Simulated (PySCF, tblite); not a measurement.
# C₃H₁₀GaNS: geometry, infrared bands and NMR shifts

Aim: predict the infrared bands and NMR shifts of C₃H₁₀GaNS (`C[S][GaH][N](C)C`).

The runs use tblite 0.8.0 and PySCF 2.14.0, with density-fitted response routines of our own; the level of theory stands in each step. All values are computed, except where a source is named. Atoms are numbered from 0 throughout.

## Step 1: The starting structure

16 atoms, charge 0, multiplicity 1; geometry from: force field or distance geometry start.

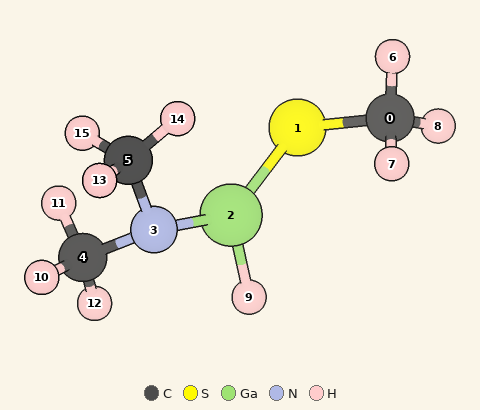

The starting geometry (carbon dark grey, sulfur yellow, gallium green, nitrogen light blue, hydrogen pink), atoms numbered.

## Step 2: Optimising the geometry with GFN2-xTB

What the job is given:

```
{"job": {"kind": "relax", "xc": "GFN2-xTB", "basis": "xTB"}, "charge": 0, "multiplicity": 1}
C      3.368900     0.294300     0.428000
S      2.205400    -0.390700    -0.815100
Ga     0.383900    -0.731200     0.375900
N     -1.233200    -0.121700     0.784400
C     -2.245600    -0.883100     0.060100
C     -1.511500     1.267300     0.456100
H      3.583600     1.351800     0.143800
H      2.918600     0.205800     1.431700
H      4.297100    -0.317300     0.327100
H      0.515700    -2.349800     0.698700
H     -3.223000    -0.603300     0.520500
H     -2.182700    -0.488800    -0.989800
H     -2.062800    -1.962100     0.065000
H     -2.339600     1.613400     1.089700
H     -0.605000     1.892500     0.533300
H     -1.877500     1.231900    -0.586000
```

On the command line:

```
$ OMP_NUM_THREADS=1 python probes_run.py task.json out
```

This one command runs all jobs of the session in turn.

Output:

```text
step      E/eV     max force
  0    -513.11554    2.470
  1    -513.28935    1.598
  2    -513.47201    0.683
  3    -513.53058    0.748
  4    -513.61118    0.865
  5    -513.66400    0.636
  6    -513.71277    0.661
  7    -513.75086    0.537
  8    -513.77909    0.399
  9    -513.79847    0.473
 10    -513.82023    0.466
 11    -513.84266    0.443
 12    -513.85886    0.358
 13    -513.86969    0.302
 14    -513.87931    0.330
 15    -513.88892    0.352
 16    -513.89963    0.357
 17    -513.91103    0.418
 18    -513.92040    0.338
 19    -513.92529    0.172
 20    -513.92763    0.109
 21    -513.93017    0.125
 22    -513.93302    0.169
 23    -513.93549    0.151
 24    -513.93779    0.170
 25    -513.94085    0.172
 26    -513.94546    0.232
 27    -513.95189    0.319
 28    -513.95897    0.299
 29    -513.96423    0.187
 30    -513.96799    0.191
 31    -513.97186    0.190
 32    -513.97653    0.288
 33    -513.98190    0.322
 34    -513.98718    0.219
 35    -513.99145    0.163
 36    -513.99460    0.138
 37    -513.99717    0.177
 38    -514.00024    0.195
 39    -514.00371    0.161
 40    -514.00725    0.145
 41    -514.01007    0.119
 42    -514.01303    0.159
 43    -514.01695    0.186
 44    -514.02176    0.193
 45    -514.02681    0.228
 46    -514.03178    0.182
 47    -514.03662    0.230
 48    -514.04220    0.184
 49    -514.04934    0.174
 50    -514.05416    0.150
 51    -514.05779    0.159
 52    -514.06060    0.168
 53    -514.06404    0.156
 54    -514.06884    0.141
 55    -514.07322    0.150
 56    -514.07768    0.173
 57    -514.08345    0.190
 58    -514.09031    0.233
 59    -514.09868    0.256
 60    -514.10690    0.255
 61    -514.11003    0.385
 62    -514.11730    0.206
 63    -514.12161    0.148
 64    -514.12539    0.163
 65    -514.13056    0.238
 66    -514.13585    0.230
 67    -514.14556    0.241
 68    -514.15293    0.255
 69    -514.15997    0.164
 70    -514.16402    0.240
 71    -514.16788    0.221
 72    -514.17133    0.129
 73    -514.17406    0.097
 74    -514.17626    0.087
 75    -514.17788    0.075
 76    -514.17908    0.071
 77    -514.17995    0.063
 78    -514.18060    0.057
 79    -514.18102    0.044
 80    -514.18141    0.047
 81    -514.18185    0.053
 82    -514.18245    0.065
 83    -514.18323    0.066
 84    -514.18411    0.067
 85    -514.18506    0.075
 86    -514.18607    0.079
 87    -514.18712    0.076
 88    -514.18817    0.065
 89    -514.18915    0.068
 90    -514.19002    0.063
 91    -514.19086    0.064
 92    -514.19179    0.074
 93    -514.19287    0.070
 94    -514.19424    0.087
 95    -514.19595    0.097
 96    -514.19800    0.120
 97    -514.20004    0.114
 98    -514.20192    0.096
 99    -514.20343    0.084
100    -514.20455    0.083
101    -514.20511    0.073
102    -514.20561    0.040
103    -514.20585    0.037
104    -514.20604    0.032
105    -514.20620    0.022
106    -514.20634    0.022
107    -514.20644    0.019
108    -514.20656    0.028
109    -514.20670    0.037
110    -514.20691    0.042
111    -514.20717    0.043
112    -514.20746    0.042
113    -514.20776    0.042
114    -514.20809    0.042
115    -514.20847    0.043
116    -514.20880    0.034
117    -514.20896    0.029
118    -514.20904    0.016
119    -514.20908    0.013
120    -514.20912    0.013
121    -514.20917    0.019
122    -514.20924    0.020
123    -514.20930    0.021
124    -514.20936    0.022
125    -514.20943    0.020
126    -514.20952    0.021
127    -514.20964    0.028
128    -514.20980    0.031
129    -514.20997    0.030
130    -514.21016    0.044
131    -514.21038    0.055
132    -514.21063    0.056
133    -514.21089    0.040
134    -514.21108    0.029
135    -514.21119    0.024
136    -514.21124    0.017
137    -514.21127    0.018
138    -514.21131    0.014
139    -514.21135    0.014
140    -514.21138    0.018
141    -514.21145    0.022
142    -514.21154    0.025
143    -514.21169    0.028
144    -514.21190    0.037
145    -514.21220    0.044
146    -514.21259    0.048
147    -514.21310    0.063
148    -514.21335    0.055
149    -514.21412    0.105
150    -514.21464    0.081
151    -514.21528    0.066
152    -514.21574    0.033
153    -514.21569    0.118
154    -514.21619    0.034
155    -514.21636    0.034
156    -514.21687    0.121
157    -514.21732    0.057
158    -514.21777    0.048
159    -514.21677    0.292
160    -514.21886    0.067
161    -514.21941    0.038
162    -514.21651    0.382
163    -514.22010    0.034
164    -514.22057    0.034
165    -514.20411    0.697
166    -514.22126    0.034
167    -514.22177    0.033
168    -514.21182    0.575
169    -514.22270    0.031
170    -514.22338    0.031
171    -514.20853    0.660
172    -514.22411    0.029
173    -514.22469    0.027
174    -514.20680    0.710
175    -514.22533    0.024
176    -514.22584    0.025
177    -514.20850    0.714
178    -514.22645    0.025
179    -514.22692    0.027
180    -514.21316    0.622
181    -514.22751    0.023
182    -514.22794    0.031
183    -514.22279    0.444
184    -514.22859    0.035
185    -514.22898    0.046
186    -514.22895    0.199
187    -514.22971    0.059
188    -514.22995    0.063
189    -514.23071    0.105
190    -514.23123    0.059
191    -514.23193    0.039
192    -514.23218    0.043
193    -514.23237    0.032
194    -514.23256    0.048
195    -514.23275    0.031
196    -514.23289    0.045
197    -514.23299    0.040
198    -514.23307    0.019
199    -514.23313    0.016
200    -514.23316    0.015
201    -514.23321    0.013
202    -514.23327    0.014
203    -514.23331    0.015
204    -514.23336    0.015
205    -514.23342    0.018
206    -514.23350    0.019
207    -514.23358    0.023
208    -514.23367    0.023
209    -514.23379    0.022
210    -514.23395    0.021
211    -514.23412    0.028
212    -514.23425    0.026
213    -514.23434    0.018
214    -514.23438    0.014
215    -514.23441    0.010
216    -514.23443    0.009
```

Along the way: (not every step is listed) (the energy doesn't fall at every step)

```csv
step,energy from step 0 (eV),largest force (eV/Å)
0,0.0000,2.4697
1,-0.1738,1.5980
2,-0.3565,0.6833
3,-0.4150,0.7478
4,-0.4956,0.8654
5,-0.5485,0.6360
6,-0.5972,0.6610
7,-0.6353,0.5371
8,-0.6635,0.3995
28,-0.8434,0.2993
48,-0.9267,0.1837
68,-1.0374,0.2555
88,-1.0726,0.0645
108,-1.0910,0.0276
128,-1.0943,0.0306
148,-1.0978,0.0553
168,-1.0963,0.5746
188,-1.1144,0.0633
208,-1.1181,0.0233
211,-1.1186,0.0279
212,-1.1187,0.0265
213,-1.1188,0.0180
214,-1.1188,0.0139
215,-1.1189,0.0099
216,-1.1189,0.0087
```

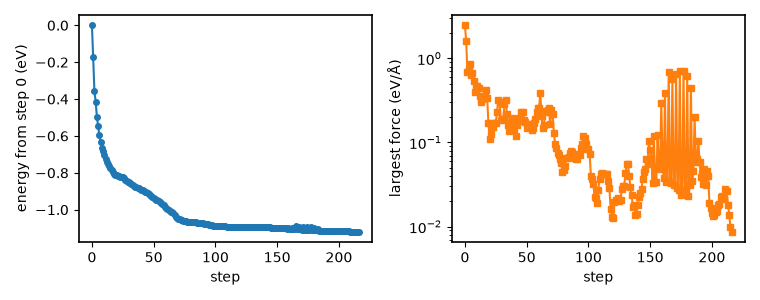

Energy and force, step by step.

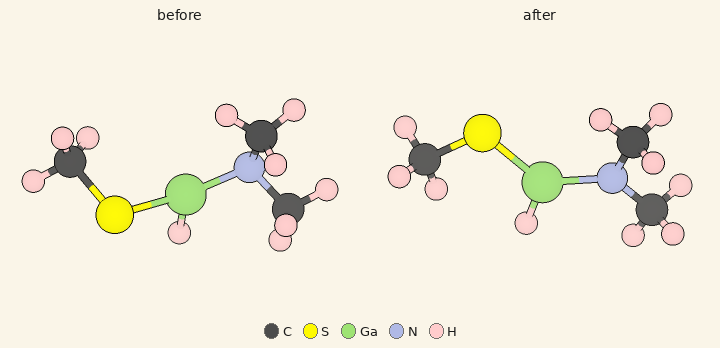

Before and after, at one scale.

Close pairs (by a distance rule), those that changed most:

```csv
bond,before (Å),after (Å),change (Å)
Ga2–H9,1.656,1.573,-0.083
Ga2–N3,1.776,1.834,+0.059
C0–H6,1.116,1.086,-0.030
S1–Ga2,2.203,2.229,+0.026
C4–H11,1.123,1.097,-0.026
C0–H8,1.116,1.094,-0.022
C4–H10,1.116,1.097,-0.019
C0–H7,1.104,1.086,-0.018
```

The next job starts from the end point, and lists it.

## Step 3: Harmonic vibrations with GFN2-xTB

What the job is given:

```
{"job": {"kind": "ir", "xc": "GFN2-xTB", "basis": "xTB"}, "charge": 0, "multiplicity": 1}
C      3.552746     0.065475     0.644154
S      2.099789     1.175394     0.469020
Ga     0.527836    -0.401595     0.367636
N     -1.252514    -0.015858     0.152556
C     -2.290254    -1.025800     0.083751
C     -1.754654     1.341834     0.045392
H      4.207593     0.229456    -0.206103
H      4.066540     0.328413     1.563667
H      3.237899    -0.981676     0.677478
H      0.911714    -1.922869     0.473207
H     -3.020732    -0.901070     0.892834
H     -2.826717    -0.980014    -0.872290
H     -1.827452    -2.012091     0.178524
H     -2.457600     1.571428     0.855941
H     -0.910534     2.037011     0.107100
H     -2.271258     1.500907    -0.909311
```

Output:

```text
mode    cm-1     km/mol
  1      41.5      2.55
  2      63.0      1.21
  3      65.3      1.19
  4     103.9      2.93
  5     127.8     17.29
  6     171.5      0.38
  7     204.0      9.28
  8     242.3      3.04
  9     258.3      5.64
 10     294.9     10.64
 11     346.6     44.69
 12     369.6     42.50
 13     504.4     29.71
 14     539.7    217.75
 15     701.9     11.01
 16     947.2      2.19
 17     947.7      1.43
 18     958.7     63.71
 19    1049.0      0.25
 20    1089.9      0.00
 21    1113.3      0.30
 22    1178.4     47.59
 23    1233.1      5.49
 24    1318.3      1.69
 25    1406.4      2.33
 26    1413.0      1.20
 27    1429.5      6.42
 28    1452.1      5.98
 29    1460.7      0.56
 30    1466.7      6.63
 31    1494.0     20.29
 32    1500.3      3.41
 33    1567.4    466.20
 34    2877.5    104.94
 35    2879.2     18.32
 36    2903.7     23.77
 37    2909.6    139.67
 38    2919.0      3.91
 39    2929.3     47.25
 40    2945.9     33.19
 41    3038.6      3.67
 42    3040.9      3.05
```

Which atoms move in the most intense modes:

```csv
cm⁻¹,km/mol,atoms
347,44.7,H9 90 %
540,217.8,H9 92 %
959,63.7,"N3 23 %, C5 22 %, C4 22 %, H12 15 %"
1178,47.6,"N3 59 %, C5 18 %, C4 18 %"
1567,466.2,H9 97 %
2878,104.9,"H11 40 %, H10 38 %"
2910,139.7,"H15 32 %, H13 30 %, H10 17 %, H11 17 %"
2929,47.2,H14 91 %
```

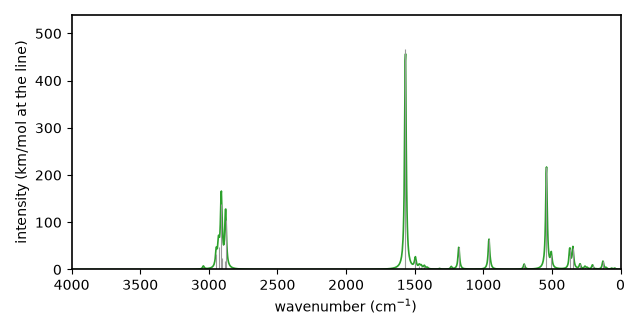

The infrared spectrum from these modes, unscaled. Lines are broadened to a width of 14 cm⁻¹ (Lorentzian).

## Step 4: NMR shieldings: PBE0/pcSseg-1

The job, as its differences from that of step 3:

```diff
@@ -1,2 +1,2 @@
-{"job": {"kind": "ir", "xc": "GFN2-xTB", "basis": "xTB"}, "charge": 0, "multiplicity": 1}
+{"job": {"kind": "nmr", "xc": "PBE0", "basis": "pcSseg-1"}, "charge": 0, "multiplicity": 1}
 C      3.552746     0.065475     0.644154
```

Level: GIAO PBE0/pcSseg-1 NMR shielding, non-relativistic, gas phase.

Output:

```text
coarse grid: 59112 points
cycle   1  E = -2497.2143567082  dE = -2.194e-01  |g| = 1.023e+00  |ddm| = 3.565e+00
cycle   2  E = -2497.0716539947  dE =  1.427e-01  |g| = 1.355e+00  |ddm| = 1.384e+00
cycle   3  E = -2497.3103459281  dE = -2.387e-01  |g| = 2.192e-01  |ddm| = 9.952e-01
cycle   4  E = -2497.3198753222  dE = -9.529e-03  |g| = 8.023e-02  |ddm| = 2.015e-01
cycle   5  E = -2497.3210206788  dE = -1.145e-03  |g| = 1.411e-02  |ddm| = 7.107e-02
cycle   6  E = -2497.3210737465  dE = -5.307e-05  |g| = 2.629e-03  |ddm| = 2.026e-02
cycle   7  E = -2497.3210758023  dE = -2.056e-06  |g| = 8.090e-04  |ddm| = 3.925e-03
final grid: 123376 points
cycle   8  E = -2497.3210411312  dE =  8.572e-09  |g| = 9.009e-04  |ddm| = 2.317e-03
cycle   9  E = -2497.3210410094  dE =  1.218e-07  |g| = 1.104e-03  |ddm| = 2.438e-03
cycle  10  E = -2497.3210413572  dE = -3.479e-07  |g| = 1.462e-04  |ddm| = 1.383e-03
cycle  11  E = -2497.3210413611  dE = -3.903e-09  |g| = 2.235e-05  |ddm| = 1.148e-04
cycle  12  E = -2497.3210413612  dE = -1.005e-10  |g| = 7.063e-06  |ddm| = 1.950e-05
converged SCF energy = -2497.3210413612

GIAO shielding tensors (ppm)
atom      isotropic    diamagn.    paramagn.     s11        s22        s33       span
  0 C      171.798     250.176     -78.377    160.818    162.510    192.067     31.250
  1 S      635.286    1060.568    -425.282    567.416    654.963    683.480    116.064
  2 Ga    1295.179    2643.376   -1348.197   1209.375   1241.797   1434.365    224.990
  3 N      168.328     331.924    -163.597     60.580    211.533    232.870    172.289
  4 C      141.733     243.681    -101.948    115.810    126.376    183.013     67.203
  5 C      140.554     245.254    -104.700    116.060    124.260    181.343     65.283
  6 H       29.350      28.879       0.471     23.151     26.694     38.206     15.056
  7 H       29.353      28.310       1.043     23.154     26.690     38.216     15.062
  8 H       29.292      30.053      -0.761     22.630     29.718     35.529     12.900
  9 H       25.952      30.402      -4.450     20.138     21.548     36.171     16.032
 10 H       28.856      28.448       0.409     24.225     26.452     35.893     11.668
 11 H       28.845      28.936      -0.091     24.196     26.447     35.891     11.696
 12 H       28.155      30.055      -1.900     23.125     27.414     33.927     10.802
 13 H       28.864      29.295      -0.432     24.705     26.119     35.767     11.063
 14 H       28.286      31.319      -3.033     21.889     29.676     33.295     11.406
 15 H       28.864      29.781      -0.917     24.717     26.094     35.780     11.063
```

It took 26 s on 1 thread of Intel Xeon 6975P-C, shared host; peak memory 0.8 GiB.

Shifts follow as δ = σ(reference) − σ, with reference shieldings (ppm) from runs at the same level and on the same kind of geometry: ¹H TMS 31.72, ¹³C TMS 186.9, ¹⁵N NH3 267.7, ³³S CS2 504. The references are single molecules in the gas phase, so shifts against H2O, NH3, PH3, H3PO4 or CFCl3 are not on the usual liquid scales and can be off by tens of ppm. Atoms listed in one row are averaged.

```csv
atoms,environment,σ (ppm),δ (ppm)
"C4, C5",methyl carbon bonded to N,141.1,45.8
C0,methyl carbon bonded to S,171.8,15.1
H9,"hydrogen on a Ga bonded to N, S",25.95,5.76
"H10, H11, H12, H13, H14, H15",hydrogen on a methyl carbon bonded to N,28.64,3.07
"H6, H7, H8",hydrogen on a methyl carbon bonded to S,29.33,2.39
S1,"sulfur bonded to C, Ga",635,-132
Ga2,"Ga bonded to N, S, H",1295,–
N3,"nitrogen bonded to 2 C, Ga",168.3,99.4
```

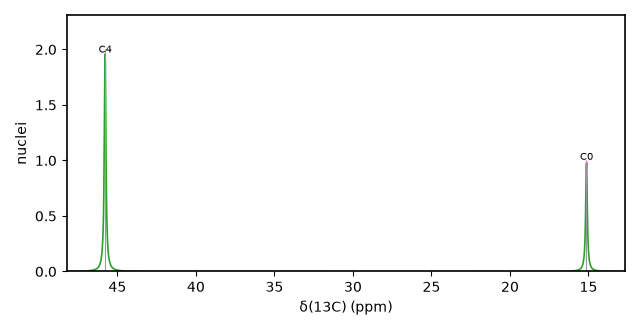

¹³C lines at the computed shifts, without couplings. Lines are broadened to a width of 0.12 ppm (Lorentzian).

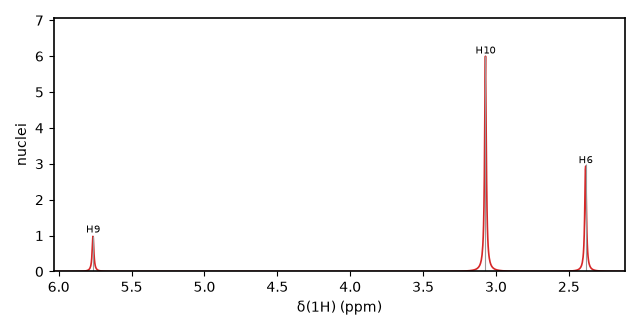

¹H lines at the computed shifts, without couplings. Lines are broadened to a width of 0.01 ppm (Lorentzian).

The run also stored atomic charges by several schemes (e):

```csv
atoms,Mulliken,IAO,Hirshfeld,ESP fit
C0,-0.37,-0.48,-0.12,-0.12
S1,-0.36,-0.18,-0.15,-0.35
Ga2,0.72,0.54,0.39,0.43
N3,-0.90,-0.44,-0.20,-0.13
"C4, C5",-0.05,-0.29,-0.08,-0.33
```

Hirshfeld charges:

C0 -0.12; S1 -0.15; Ga2 0.39; N3 -0.20; C4 -0.08; C5 -0.08; H6 0.05; H7 0.05; H8 0.04; H9 -0.12; H10 0.04; H11 0.04; H12 0.04; H13 0.03; H14 0.04; H15 0.04

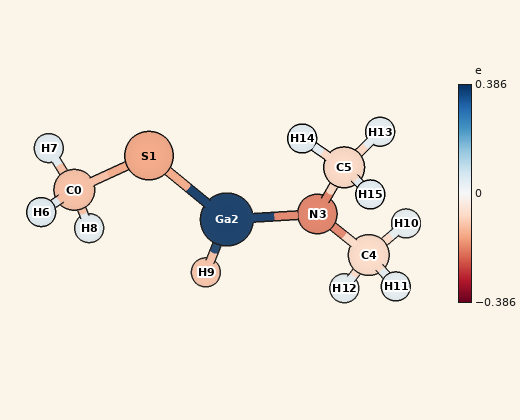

Hirshfeld charges, as colours on the atoms.

Mayer bond orders: C0–S1 0.98, S1–Ga2 0.99, Ga2–N3 0.90, N3–C4 0.96, N3–C5 0.96.

Orbitals, density, ELF and potential are computed afterwards from the orbital file.

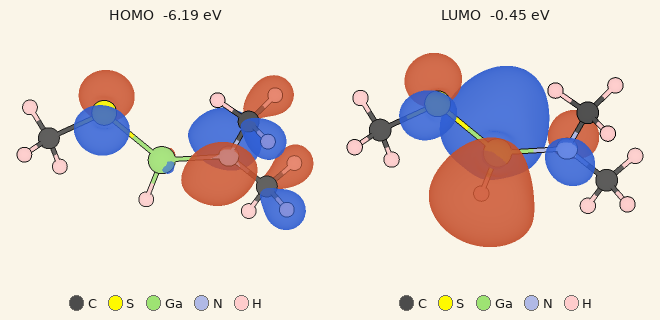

PBE0/pcSseg-1 orbitals near the gap, drawn at the value that encloses 70 % of each; the two colours are the two signs.

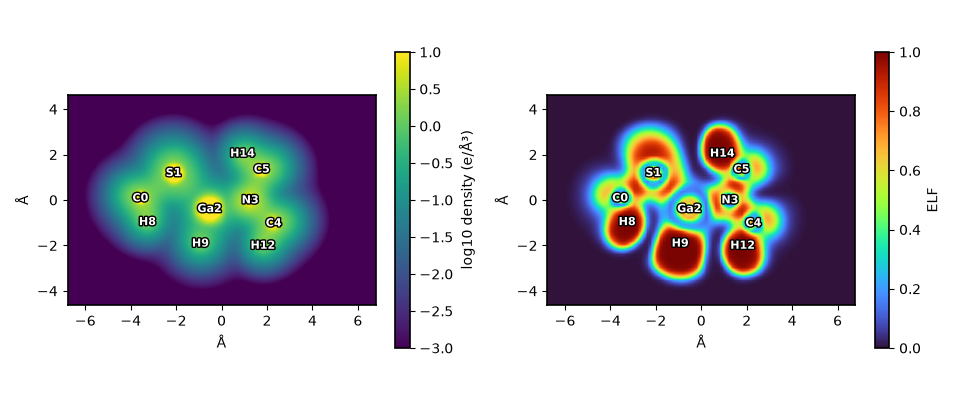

Density (left) and ELF (right) in a plane through or near 10 of the atoms.

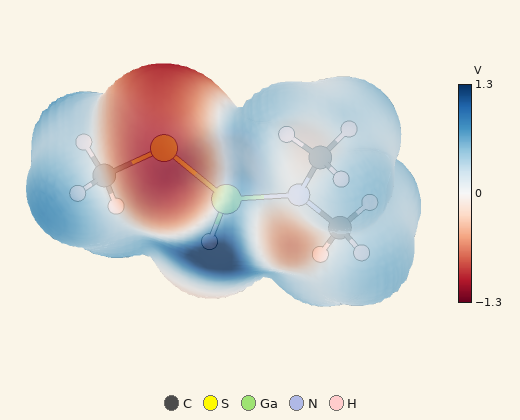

The potential that a unit positive charge feels on the 0.002 e/bohr³ surface, from -1.00 V near S1 to 1.30 V near Ga2.

## Step 5: What came out

```
                                                               quantity                  value
                              strongest single infrared mode (GFN2-xTB)  1567 cm⁻¹, 466 km/mol
                                           zero-point energy (GFN2-xTB)          76.5 kcal/mol
¹³C shifts against TMS (PBE0/pcSseg-1, means over atoms taken as alike)         45.8, 15.1 ppm
 ¹H shifts against TMS (PBE0/pcSseg-1, means over atoms taken as alike)   5.76, 3.07, 2.39 ppm
                                 ³³S shifts against CS2 (PBE0/pcSseg-1)               -132 ppm
                                 ¹⁵N shifts against NH3 (PBE0/pcSseg-1)               99.4 ppm
                                       shieldings of Ga (PBE0/pcSseg-1)         Ga2 1295.2 ppm
                                  surface potential, least and greatest     -1.00 V and 1.30 V
```

What this shows: The optimisation took 216 steps and gained 1.119 eV; among the close pairs (by a distance rule), Ga2–H9 changed most, from 1.656 to 1.573 Å. No mode is imaginary among the 42: a minimum at this level. The strongest single mode, at 1567 cm⁻¹, moves mainly H9. Unscaled tight-binding wavenumbers are off by several per cent, some by more. Its intensities can rank the bands wrongly. C4, C5 (mean) (methyl carbon bonded to N) lies farthest downfield among carbon, at 45.8 ppm; pulled downfield by the heteroatom. At PBE0/pcSseg-1: Shielding is most anisotropic at Ga2 (span 225 ppm, paramagnetic term -1348 ppm). By nearest atom (PBE0/pcSseg-1), the HOMO sits on N3 54 %; S1 16 % and the LUMO on Ga2 51 %; H9 17 %. Spin-orbit coupling is left out, which matters for shieldings and couplings at and beside the heavy atoms.
